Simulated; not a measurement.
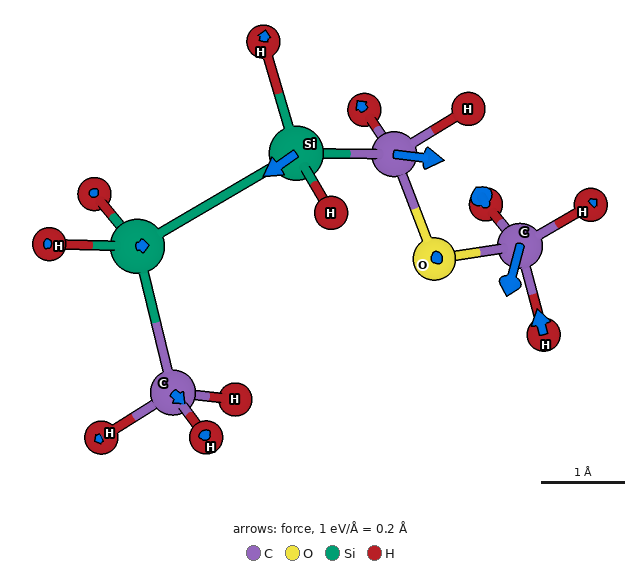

Starting geometry of C₃H₁₂OSi₂ with the computed forces as blue arrows. Style: ball-and-stick. Shown at a tilt.

The run was meant to prepare an end point of a later path (torsion) calculation, from a guessed geometry; whether the relaxed structure still is that end point isn't judged here.

These are results of RKS PBE0-D4/6-31G* in the program, not measurements. Settings: no spin polarisation; force threshold 0.015 eV/Å; at most 40 steps.

> What follows when this structure is relaxed?

It isn't relaxed: the largest force vector, on a C atom, is 4.35 eV/Å. The final displacements have little in common with the starting forces (cosine between the two patterns 0.14). Over 10 accepted moves (13 points after the start) the energy falls by 54.6 kJ/mol. Largest force component: 4 eV/Å at the start, 0.0099 eV/Å at the end. The line search rejected the trial steps at points 5, 10, 12 of the run, counted from 0. The atom that moves furthest after the best rigid fit is an H atom (0.53 Å). Largest moves by element: H 0.53 Å, C 0.28 Å, O 0.25 Å, Si 0.15 Å. Among the contacts that change: C–Si 1.825 → 1.907 Å, C–O 1.482 → 1.403 Å, C–H 1.040 → 1.102 Å, C–H 1.150 → 1.093 Å. Among the angles between lasting bonds that change: O–C–Si 118.0° → 107.3°, C–Si–H 115.9° → 109.5°, O–C–H 105.3° → 110.9°. The run took 83 s on 2 threads of Arm Neoverse V1, with other jobs on the host, peak memory 0.33 GiB.
